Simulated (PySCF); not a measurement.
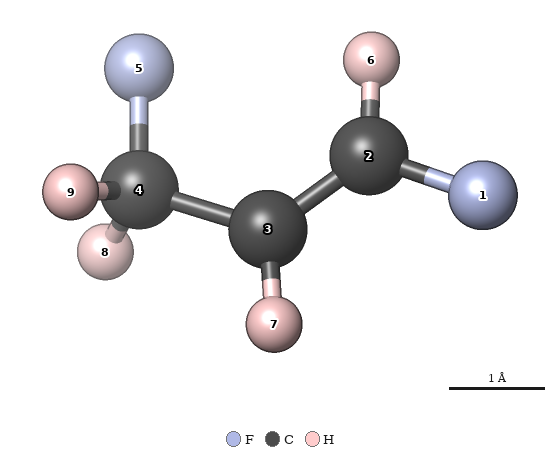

*The structure (ball-and-stick view, seen at a tilt; atoms are numbered from 1 in the order of the input).*

## NMR shielding calculation of C3H4F2

The run: NMR shielding calculation of C3H4F2. Method and program: GIAO PBE0/pcSseg-1 NMR shielding, non-relativistic, gas phase (PySCF 2.14.0).

The geometry comes from this level: GFN2-xTB. Figures and captions count atoms from 1; the log counts them from 0 in places.

## Input
```
{"job": {"kind": "nmr", "xc": "PBE0", "basis": "pcSseg-1"}, "charge": 0, "multiplicity": 1}
F      2.553295     0.133072    -0.150707
C      1.256330     0.454696    -0.051471
C      0.314691    -0.469045    -0.051509
C     -1.141717    -0.161394     0.056894
F     -1.374163     1.185130     0.159675
H      1.098764     1.520185     0.025315
H      0.563540    -1.516222    -0.131927
H     -1.682159    -0.511517    -0.831850
H     -1.575020    -0.628912     0.950401
```

The first line tells a small driver script what to run in PySCF; the rest is the geometry in Å.

Machine: 1 CPU thread, shared host.

Command:
```bash
OMP_NUM_THREADS=1 python <driver script> task.json out
```

## What the program printed
```
coarse grid: 7912 points
cycle   1  E = -315.9140959354  dE =  5.780e-01  |g| = 5.731e-01  |ddm| = 2.533e+00
cycle   2  E = -315.8794532457  dE =  3.464e-02  |g| = 7.723e-01  |ddm| = 8.544e-01
cycle   3  E = -315.9671483381  dE = -8.770e-02  |g| = 5.589e-02  |ddm| = 5.090e-01
cycle   4  E = -315.9676142094  dE = -4.659e-04  |g| = 2.593e-02  |ddm| = 5.010e-02
cycle   5  E = -315.9677527513  dE = -1.385e-04  |g| = 9.169e-03  |ddm| = 2.490e-02
cycle   6  E = -315.9677707029  dE = -1.795e-05  |g| = 2.736e-03  |ddm| = 8.503e-03
cycle   7  E = -315.9677724228  dE = -1.720e-06  |g| = 5.337e-04  |ddm| = 2.417e-03
final grid: 78320 points
cycle   8  E = -316.0109783016  dE = -2.861e-05  |g| = 6.452e-03  |ddm| = 1.898e-02
cycle   9  E = -316.0109732312  dE =  5.070e-06  |g| = 8.755e-03  |ddm| = 9.810e-03
cycle  10  E = -316.0109872101  dE = -1.398e-05  |g| = 1.034e-03  |ddm| = 5.496e-03
cycle  11  E = -316.0109873942  dE = -1.841e-07  |g| = 2.172e-04  |ddm| = 9.352e-04
cycle  12  E = -316.0109874010  dE = -6.721e-09  |g| = 1.221e-04  |ddm| = 2.289e-04
cycle  13  E = -316.0109874046  dE = -3.652e-09  |g| = 1.514e-05  |ddm| = 9.640e-05
cycle  14  E = -316.0109874047  dE = -4.525e-11  |g| = 5.327e-06  |ddm| = 1.072e-05
```

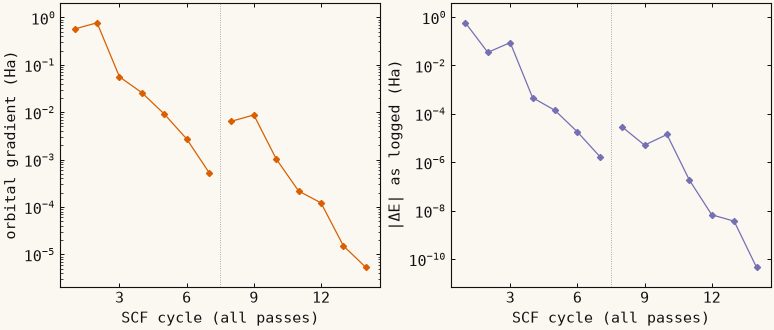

*Convergence of the self-consistent field: orbital gradient and size of the energy change against the SCF cycle. The dotted line marks the change from a coarse to the final integration grid.*

The first 7 cycles use a coarse grid, the final grid takes over at cycle 8, and the field converges after 14 cycles in all.

```
converged SCF energy = -316.0109874047

GIAO shielding tensors (ppm)
atom      isotropic    diamagn.    paramagn.     s11        s22        s33       span
  0 F      298.619     470.556    -171.937    191.052    283.580    421.226    230.173
  1 C       27.476     249.882    -222.406    -67.714     66.667     83.476    151.190
  2 C       72.787     259.988    -187.201    -24.184     97.188    145.359    169.542
  3 C      103.796     239.591    -135.795     74.619     81.303    155.465     80.846
  4 F      435.121     473.308     -38.186    404.518    440.436    460.410     55.893
  5 H       24.612      29.885      -5.273     21.672     23.513     28.651      6.979
  6 H       26.323      30.985      -4.662     25.140     25.438     28.390      3.250
  7 H       26.289      27.507      -1.218     22.314     26.030     30.522      8.208
  8 H       26.290      27.510      -1.219     22.312     26.028     30.530      8.217
```

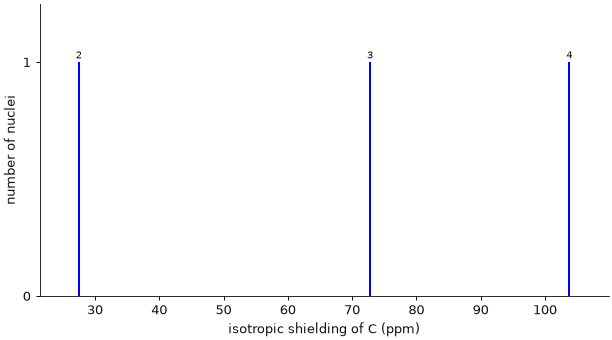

*Isotropic shieldings of the carbon nuclei in this fixed geometry, labelled by atom number; shielding grows to the right, so chemical shift grows to the left.*

The least shielded is C2 (27.5 ppm), the most shielded C4 (103.8 ppm).

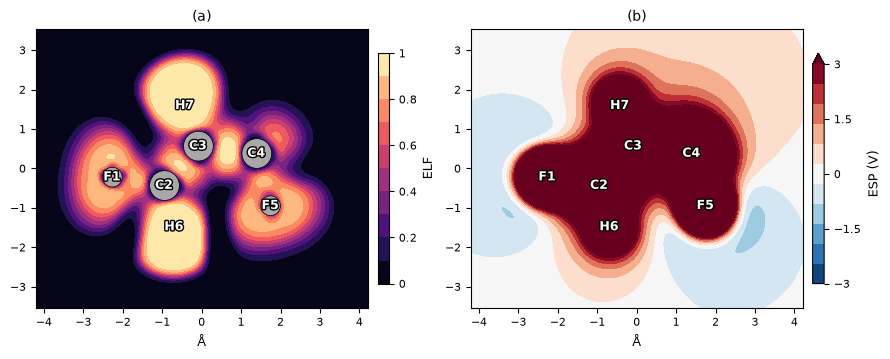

*(a) ELF; (b) molecular electrostatic potential on the plane of atoms C3, C4 and F5. Grey discs, where drawn, cover atomic cores.*

The section cuts through F, C and H sites. C–C (1.32 Å): the ELF peaks at about 0.90 between the atoms (a multiple bond by its length, whose ELF region spreads away from the axis). C–F (1.34 Å): the ELF peaks at about 0.85 between the atoms (a shared but strongly polarised pair). C–C (1.49 Å): the ELF peaks at about 0.95 between the atoms, as expected for localised, shared-pair bonding.

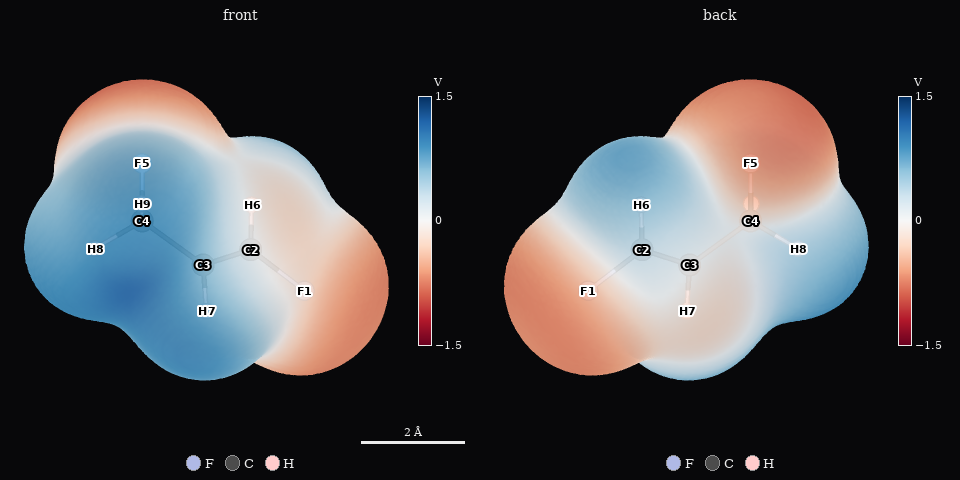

*The molecular electrostatic potential painted on the density surface at 0.001 e/bohr³, seen at a tilt and from behind; the colour scale runs from red (negative) to blue (positive).*

Its dipole moment is 1.71 D.

## Results in brief

| quantity | value |
| --- | --- |
| outcome | converged |
| total energy | −316.010987 hartree |
| HOMO | −7.54 eV |
| LUMO | 0.34 eV |
| dipole moment | 1.71 D |
| isotropic shielding, F | 298.6 to 435.1 ppm |
| isotropic shielding, C | 27.5 to 103.8 ppm |
| isotropic shielding, H | 24.6 to 26.3 ppm |
| wall time | 8.2 s |
| peak memory | 0.49 GiB |

Hardware used: one thread of Arm Neoverse V1. The machine was shared with other jobs.
